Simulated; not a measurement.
# CH2 on Nb(110), hollow start, 2x2 cell: photoemission fingerprints, part 2 of 4

Aim: how the adsorbate changes the work function, the valence spectrum and the core levels in CH2 on Nb(110), hollow start, 2x2 cell.

DFT, PBE, plane-wave PAW, default files, scalar-relativistic.

So far: Set-up; The clean face.

### Step 2. The clean face (continued)

The planar mean, electrostatic potential oscillates, so the rows of the table below give means over windows of 2 Å about each position, cut where the curve ends. Its maxima inside the range that stand out by 2 % of the span (Å: eV): 8.7: -0.996, 11.0: -0.981, 13.4: -2.06. Its minima: 7.5: -21.7, 9.8: -21.5, 12.2: -21.5, 14.4: -21.7.

From the Fermi level. Planar mean, electrostatic potential against z; means over each step:

```csv
z (Å),"planar mean, electrostatic potential (eV)"
0,4.52
2,4.54
4,4.49
6,0.300
8,-11.3
10,-12.3
12,-12.2
14,-12.1
16,0.931
18,4.44
20,4.48
```

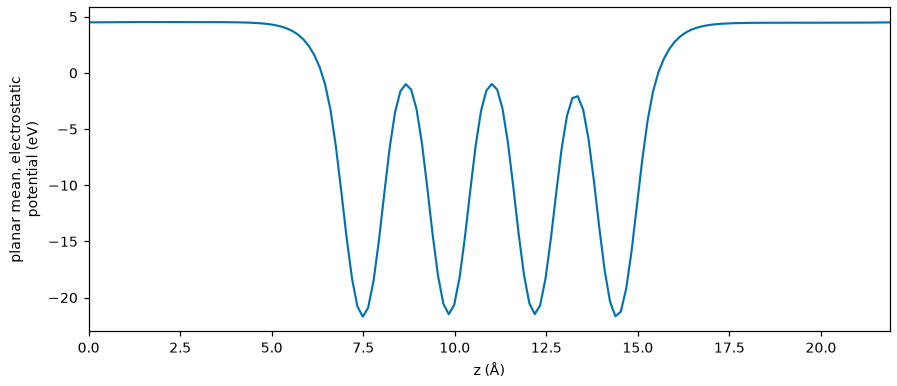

Planar mean, electrostatic potential, plotted against z.

Recipe: projected DOS times atomic cross section and asymmetry factor (linear light, 54.7° from the polarisation), occupied states only, Fermi edge at 77 K, a Lorentzian width of 0.05 eV growing by 0.05 eV per eV of binding energy, and a resolution of 0.2 eV. Each atom is damped by exp[−depth/(λ cos θ)], θ = 30° from the normal, λ from the universal curve. Curves are cut 10 eV under the photon energy, above any shell that the free atom's threshold puts out of reach, or at the lower edge of the window: 11.2 eV at 21.2 eV, 30 eV at 150 eV, 30 eV at 1486.7 eV, 30 eV at 5414.7 eV and 30 eV at 5950 eV. Matrix elements of the solid and inelastic losses aren't modelled, nor non-dipole terms, which matter above 3 keV.

Share of each shell in the spectrum's area (%), by photon energy:

```csv
shell,21.2 eV,150 eV,1486.7 eV,5414.7 eV,5950 eV
Nb 5s,0.1,2.5,3.1,9.1,9.9
Nb 4p,0.0,16.1,37.3,62.6,63.9
Nb 4d,99.9,81.3,59.4,27.9,25.9
```

The window's lower edge cuts through Nb 4p, so the shares at energies that reach it are artefacts of the cut.

At the Fermi level the DOS is 5.20 states/eV a cell, and on the broadened curves Nb 4d holds 85 % of the total there.

### Step 3. Relaxing the atoms

System of this step: Nb16H2C. The cell holds 19 atoms: 2 H, 1 C and 16 Nb. Its edges and angles: a = 6.620 Å, b = 5.733 Å, c = 23.792 Å, α = 90.0°, β = 90.0°, γ = 54.7°. It derives from Nb. How the cell was made: adsorbate; added: CH2; site: hollow; coverage 0.25 monolayer; cell: 2x2; on one face. Regions: ad, 3 atoms (2 H and 1 C); L1, 4 atoms (4 Nb); L2, 4 atoms (4 Nb); L3, 4 atoms (4 Nb); rest, 4 atoms (4 Nb). Vacuum lies along c.

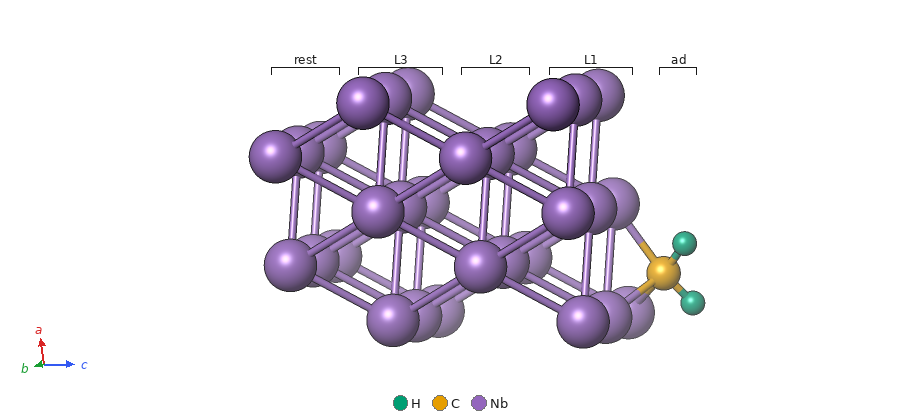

The cell of this step (hydrogen teal, carbon orange, niobium purple). Some periodic images of atoms are drawn too.

The cut or typed positions aren't at rest, and spectra shift with geometry, so the relaxation comes first. 8 atoms are held to stand for the bulk. A dipole correction cancels the field between unlike faces.

Contents of input.yaml:

```yaml
crystal:
  lattice:
    - [6.62, 0.0, 0.0]
    - [3.31, 4.6810468915, 0.0]
    - [0.0, 0.0, 23.7915703372]
  atoms:
    - { symbol: H, position: [0.325518182, 0.125, 0.684762296] }
    - { symbol: H, position: [0.051987702, 0.125, 0.684762296] }
    - { symbol: C, position: [0.187962891, 0.125, 0.658702646] }
    - { symbol: Nb, position: [0.0, 0.0, 0.610366198] }
    - { symbol: Nb, position: [0.5, 0.0, 0.610366198] }
    - { symbol: Nb, position: [0.0, 0.5, 0.610366198] }
    - { symbol: Nb, position: [0.5, 0.5, 0.610366198] }
    - { symbol: Nb, position: [0.75, 0.5, 0.511990033] }
    - { symbol: Nb, position: [0.25, 0.5, 0.511990033] }
    - { symbol: Nb, position: [0.75, 0.0, 0.511990033] }
    - { symbol: Nb, position: [0.25, 0.0, 0.511990033] }
    - { symbol: Nb, position: [0.0, 0.0, 0.413613869] }
    - { symbol: Nb, position: [0.5, 0.0, 0.413613869] }
    - { symbol: Nb, position: [0.0, 0.5, 0.413613869] }
    - { symbol: Nb, position: [0.5, 0.5, 0.413613869] }
    - { symbol: Nb, position: [0.75, 0.5, 0.315237704] }
    - { symbol: Nb, position: [0.25, 0.5, 0.315237704] }
    - { symbol: Nb, position: [0.75, 0.0, 0.315237704] }
    - { symbol: Nb, position: [0.25, 0.0, 0.315237704] }
kpoints:
  mp_grid: { grid: [6, 6, 1] }
scf:
  occupations: { method: fermi_dirac, width: 0.05 }
  n_extra_bands: 15
hamiltonian:
  xc: pbe
  pseudopotentials: { kind: paw }
output:
  forces: true
  write_potential: true
  volumetric_format: []
efield:
  axis: 3
  dipole_correction: true
relax:
  f_tol: 0.03
  max_steps: 45
  constraints: [{ sites: [11, 12, 13, 14, 15, 16, 17, 18] }]
```

On the command line:

```
$ dft run input.yaml --threads 8 --pin off --max-ram 20480MiB --backend cpu --events-out ev --progress --plain --runs-dir out
```

Numbers of over 12 decimals in the logs are rounded to 6 here.

The log of the run:

```text
[...]
Crystal: 19 atoms, lattice volume = 737.266 Å³
Basis set: ecut = 420 eV, 14431 PW (Γ), exchange–correlation on 90×80×320 points (8 copies of the dense FFT grid, shifted against one another)
Bands: 122, of which v1, the nominal top of the filled ones, is band 107 counted from 1 (106 counted from 0)
Symmetry: 1 space group operations
[...]
k-points: 20 of 36 (time reversal used)
[...]
SCF iter   1: F=—  HF=-73111.765034 eV  |F-HF|=—  |Δ(HF+E_count)|=         —  Δρ=9.90e-3  dr2=1.20e1  ethr=1.77e-3  p=0.085 e·Å  D=2.10e-2 V/Å  ΔV_dip=-0.50 eV  dr2_dipole=5.96e-3  V_vac-E_F(+/−)=4.36/4.86 eV  ⟨swp⟩=9.2  Hψ=11807  notcnv=0  defer=2
[...]
SCF iter   6: F=-73111.367450 eV  HF=-73111.367452 eV  |F-HF|=2.02e-6  |Δ(HF+E_count)|=   6.11e-6  Δρ=2.08e-5  dr2=6.89e-6  ethr=1.05e-8  p=0.114 e·Å  D=2.79e-2 V/Å  ΔV_dip=-0.66 eV  dr2_dipole=1.31e-8  V_vac-E_F(+/−)=3.87/4.53 eV  ⟨swp⟩=13.7  Hψ=25473  notcnv=0
SCF 1 converged in 6 iterations: F = -73111.367450 eV  dr2 = 6.89e-6
[...]
relax step   1: F+E_penalty+E_count = -73111.36745011 eV  Δ(F+E_penalty+E_count) = +0.000e0 eV  max|allowed force component| = 1.833e0 eV/Å  Δτ_max = 0.0000 Å  (6 SCF iters, dr2 threshold 2.25e-5 eV, accepted)
[...]
SCF iter   6: F=-73111.945600 eV  HF=-73111.945607 eV  |F-HF|=7.04e-6  |Δ(HF+E_count)|=   3.36e-5  Δρ=3.59e-5  dr2=2.09e-5  ethr=4.67e-8  p=0.108 e·Å  D=2.66e-2 V/Å  ΔV_dip=-0.63 eV  dr2_dipole=4.32e-8  V_vac-E_F(+/−)=3.90/4.53 eV  ⟨swp⟩=11.3  Hψ=24887  notcnv=0
SCF 2 converged in 6 iterations: F = -73111.945600 eV  dr2 = 2.09e-5
[...]
relax step   2: F+E_penalty+E_count = -73111.94559956 eV  Δ(F+E_penalty+E_count) = -5.781e-1 eV  max|allowed force component| = 4.828e-1 eV/Å  Δτ_max = 0.1949 Å  (6 SCF iters, dr2 threshold 1.00e-4 eV, accepted)
[...]
SCF iter   6: F=-73112.054958 eV  HF=-73112.054960 eV  |F-HF|=1.61e-6  |Δ(HF+E_count)|=   1.22e-5  Δρ=2.15e-5  dr2=6.77e-6  ethr=6.81e-9  p=0.102 e·Å  D=2.51e-2 V/Å  ΔV_dip=-0.60 eV  dr2_dipole=5.17e-7  V_vac-E_F(+/−)=3.94/4.53 eV  ⟨swp⟩=13.5  Hψ=25373  notcnv=0
SCF 3 converged in 6 iterations: F = -73112.054958 eV  dr2 = 6.77e-6
relax step   3: F+E_penalty+E_count = -73112.05495847 eV  Δ(F+E_penalty+E_count) = -1.094e-1 eV  max|allowed force component| = 3.923e-1 eV/Å  Δτ_max = 0.1931 Å  (6 SCF iters, dr2 threshold 1.46e-5 eV, accepted)
[... from here on, the SCF cycles and remarks between the steps are left out ...]
relax step   4: F+E_penalty+E_count = -73112.11458571 eV  Δ(F+E_penalty+E_count) = -5.963e-2 eV  max|allowed force component| = 3.625e-1 eV/Å  Δτ_max = 0.2000 Å  (6 SCF iters, dr2 threshold 1.07e-5 eV, accepted)
relax step   5: F+E_penalty+E_count = -73112.15618853 eV  Δ(F+E_penalty+E_count) = -4.160e-2 eV  max|allowed force component| = 1.187e-1 eV/Å  Δτ_max = 0.2000 Å  (5 SCF iters, dr2 threshold 8.68e-5 eV, accepted)
relax step   6: F+E_penalty+E_count = -73112.16367891 eV  Δ(F+E_penalty+E_count) = -7.490e-3 eV  max|allowed force component| = 1.539e-1 eV/Å  Δτ_max = 0.1692 Å  (7 SCF iters, dr2 threshold 1.51e-6 eV, accepted)
relax step   7: F+E_penalty+E_count = -73112.16778278 eV  Δ(F+E_penalty+E_count) = -4.104e-3 eV  max|allowed force component| = 3.746e-2 eV/Å  Δτ_max = 0.0336 Å  (6 SCF iters, dr2 threshold 2.54e-6 eV, accepted)
relax step   8: F+E_penalty+E_count = -73112.16762894 eV  Δ(F+E_penalty+E_count) = +1.538e-4 eV  max|allowed force component| = 1.612e-1 eV/Å  Δτ_max = 0.0086 Å  (6 SCF iters, rejected (line search))
relax step   9: F+E_penalty+E_count = -73112.16778291 eV  Δ(F+E_penalty+E_count) = -1.254e-7 eV  max|allowed force component| = 3.763e-2 eV/Å  Δτ_max = 0.0000 Å  (6 SCF iters, accepted)
relax step  10: F+E_penalty+E_count = -73112.16764703 eV  Δ(F+E_penalty+E_count) = +1.359e-4 eV  max|allowed force component| = 1.571e-1 eV/Å  Δτ_max = 0.0081 Å  (6 SCF iters, rejected (line search))
SCF iter   1: F=—  HF=-73112.168789 eV  |F-HF|=—  |Δ(HF+E_count)|=         —  Δρ=3.52e-4  dr2=1.14e-3  ethr=5.64e-6  p=0.114 e·Å  D=2.80e-2 V/Å  ΔV_dip=-0.67 eV  dr2_dipole=1.40e-4  V_vac-E_F(+/−)=3.86/4.53 eV  ⟨swp⟩=3.0  Hψ=4007  notcnv=0  defer=18
[...]
SCF iter   6: F=-73112.168016 eV  HF=-73112.168016 eV  |F-HF|=1.34e-8  |Δ(HF+E_count)|=   1.26e-7  Δρ=1.46e-6  dr2=4.01e-8  ethr=4.67e-11  p=0.113 e·Å  D=2.78e-2 V/Å  ΔV_dip=-0.66 eV  dr2_dipole=9.23e-11  V_vac-E_F(+/−)=3.87/4.53 eV  ⟨swp⟩=11.4  Hψ=19539  notcnv=0
SCF 11 converged in 6 iterations: F = -73112.168016 eV  dr2 = 4.01e-8
relax step  11: F+E_penalty+E_count = -73112.16801633 eV  Δ(F+E_penalty+E_count) = -2.334e-4 eV  max|allowed force component| = 1.409e-2 eV/Å  Δτ_max = 0.0039 Å  (6 SCF iters, accepted)
NSCF: frozen V_eff on 20 k-points
[...]
SCF converged after 6 iterations
Free energy (F): -73112.168016 eV
[...]
Internal energy: -73111.987884 eV  (E = F + TS)
E sigma→0 (E₀):  -73112.077950 eV
Entropy (-TS):   -0.180133 eV (-9.481 meV/atom)
Fermi energy:    4.742895 eV
Dipole field:    D = 0.027836 V/Å  (p = 0.113415 e·Å, saw-weighted, corrected)
Work function:   Φ+ = 3.8694 eV   Φ− = 4.5316 eV
[...]
--- Forces (eV/Å), atoms counted from 1 ---
  atom   1  H      0.00298100    -0.00232348    -0.00202681
  atom   2  H     -0.00316078    -0.00284135    -0.00304299
  atom   3  C      0.00020473    -0.00262969     0.00800878
  atom   4  Nb     0.00287132     0.00406641     0.00717987
  atom   5  Nb    -0.00269831     0.00393769     0.00712066
  atom   6  Nb     0.00019481    -0.00764330    -0.01408817
  atom   7  Nb     0.00008811    -0.00630319    -0.00168837
  atom   8  Nb     0.00160863    -0.00118656    -0.00204255
  atom   9  Nb    -0.00183046    -0.00116347    -0.00207711
  atom  10  Nb    -0.00019018     0.00486893     0.00100392
  atom  11  Nb     0.00005459    -0.00285131    -0.00048580
  atom  12  Nb     0.01226264     0.00231694    -0.47636516
  atom  13  Nb    -0.01236647     0.00264663    -0.47628409
  atom  14  Nb     0.00010150    -0.05706653    -0.32227031
  atom  15  Nb    -0.00012109     0.06739711    -0.31968481
  atom  16  Nb     0.00020162    -0.00045451     0.37703691
  atom  17  Nb    -0.00020962    -0.00042080     0.37725522
  atom  18  Nb    -0.00000697    -0.00102123     0.39405025
  atom  19  Nb     0.00000705     0.00073995     0.44836885
  max |Σ_I F_I| component: 6.82e-5 eV/Å
--- Band table (eV; the first three rows and the last of 20) ---
  k-point 0: bands = [... 103 lower, 4.8881, 4.9909, 5.0318, 5.0750, 5.2690, 5.3726, 5.5626, 6.3428, ... 11 higher]
  k-point 1: bands = [... 103 lower, 4.8159, 4.9813, 4.9945, 5.0198, 5.0935, 5.2284, 5.2305, 5.6717, ... 11 higher]
  k-point 2: bands = [... 103 lower, 4.5796, 4.7035, 4.7156, 4.8453, 4.9738, 4.9932, 4.9999, 5.1007, ... 11 higher]
  k-point 19: bands = [... 103 lower, 4.3182, 4.3263, 4.4288, 4.4435, 4.4653, 4.4789, 4.8554, 4.9639, ... 11 higher]
--- Relaxed structure (11 steps of the walk, 9 accepted, 0 SCFs on fresh bases) ---
  F+E_penalty+E_count = -73112.16801633 eV   max|allowed force component| = 1.409e-2 eV/Å
  atoms:
    - { symbol: H, position: [0.378731, 0.00403742, 0.697179] }
    - { symbol: H, position: [0.116651, 0.00542525, 0.697241] }
    - { symbol: C, position: [0.247519, 0.00487703, 0.667299] }
    - { symbol: Nb, position: [-0.00369551, 0.000522783, 0.608162] }
    - { symbol: Nb, position: [0.503039, 0.000611769, 0.608160] }
    - { symbol: Nb, position: [0.00553235, 0.488853, 0.606922] }
    - { symbol: Nb, position: [0.492842, 0.514204, 0.606782] }
    - { symbol: Nb, position: [0.749512, 0.500681, 0.512700] }
    - { symbol: Nb, position: [0.249781, 0.500675, 0.512699] }
    - { symbol: Nb, position: [0.749886, 0.000213757, 0.510865] }
    - { symbol: Nb, position: [0.249673, 0.000616979, 0.512617] }
    - { symbol: Nb, position: [0.0, 0.0, 0.413613869] }
    - { symbol: Nb, position: [0.500000, 0.0, 0.413613869] }
    - { symbol: Nb, position: [0.0, 0.500000, 0.413613869] }
    - { symbol: Nb, position: [0.5, 0.500000, 0.413613869] }
    - { symbol: Nb, position: [0.750000, 0.500000, 0.315237704] }
    - { symbol: Nb, position: [0.250000, 0.500000, 0.315237704] }
    - { symbol: Nb, position: [0.750000, 0.0, 0.315237704] }
    - { symbol: Nb, position: [0.250000, 0.0, 0.315237704] }
```

It took 4.2 min on 8 threads of Arm Neoverse V2, shared host; peak memory 3.8 GiB.

Relaxation path:

```csv
step,energy less that of the first step (eV),largest force component (eV/Å)
1,0.0000,1.8326
2,-0.5782,0.4828
3,-0.6875,0.3923
4,-0.7471,0.3625
5,-0.7887,0.1187
6,-0.7962,0.1539
7,-0.8003,0.0375
8,-0.8002,0.1612
9,-0.8003,0.0376
10,-0.8002,0.1571
11,-0.8006,0.0141
```

Relaxation steps 8, 10 were tried and not accepted.

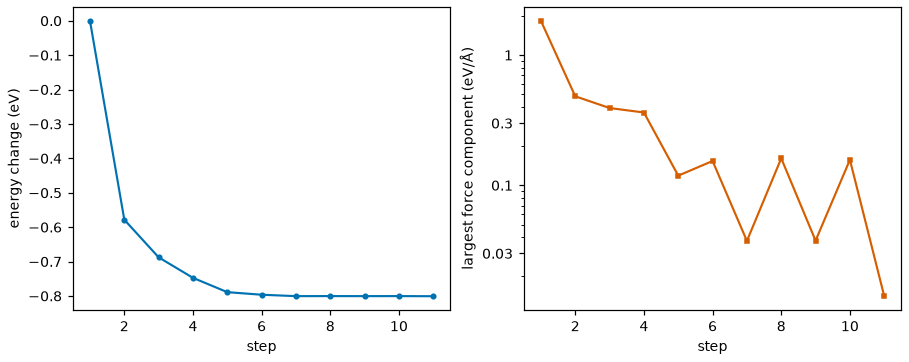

Energy and largest force along the relaxation.

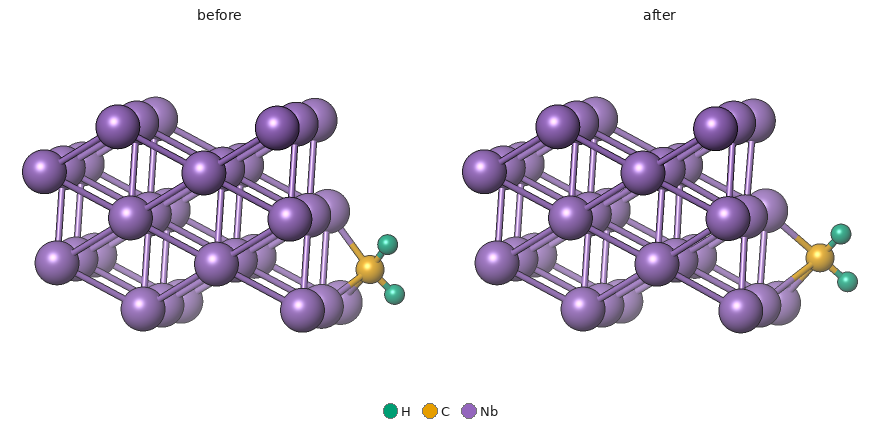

The structure before and after the relaxation, drawn at the same scale.

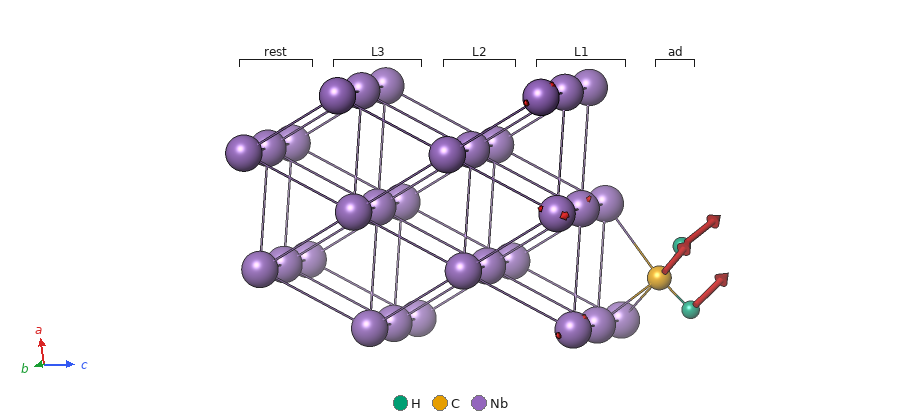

Displacements in the relaxation, exaggerated; the longest in the cell stands for 0.64 Å. Some periodic images of atoms are drawn too.

The atoms that moved most (Å):

```csv
atom,dx,dy,dz,length
H1,-0.048,-0.566,0.295,0.640
H2,0.032,-0.560,0.297,0.634
C3,-0.003,-0.562,0.205,0.598
Nb7,0.000,0.066,-0.085,0.108
Nb6,0.000,-0.052,-0.082,0.097
Nb4,-0.023,0.002,-0.052,0.057
Nb5,0.022,0.003,-0.052,0.057
Nb10,0.000,0.001,-0.027,0.027
```

Numbers from this step:

* free energy: -73112.1680 eV
* energy at zero smearing: -73112.0779 eV
* smearing term TS: 0.1801 eV
* Fermi energy: 4.743 eV
* symmetry operations: 1
* work function, upper face: 3.869 eV
* work function, lower face: 4.531 eV

The relaxation ends 42 meV an atom lower, with a largest force component of 0.014 eV/Å on the free atoms. Between step 2 and this run (19 atoms) the value for the work function, upper face moves from 4.48 eV to 3.87 eV (-14 %).

(Continued in part 3 of 4.)

[Logs are printed without paths, hosts, clocks, repeated set-up lines and the standing remarks that a program may print on its own settings, such as how far it seeks lower states.]

[Hosts, paths, dates, database ids (printed as entryN), source tags and the programs' standing remarks are cut or masked in the printed files.]

[Maps of the electrostatic potential energy from the program leave out the sawtooth potential of an applied field or a dipole correction, so their vacuum need not be flat; work functions include it.]
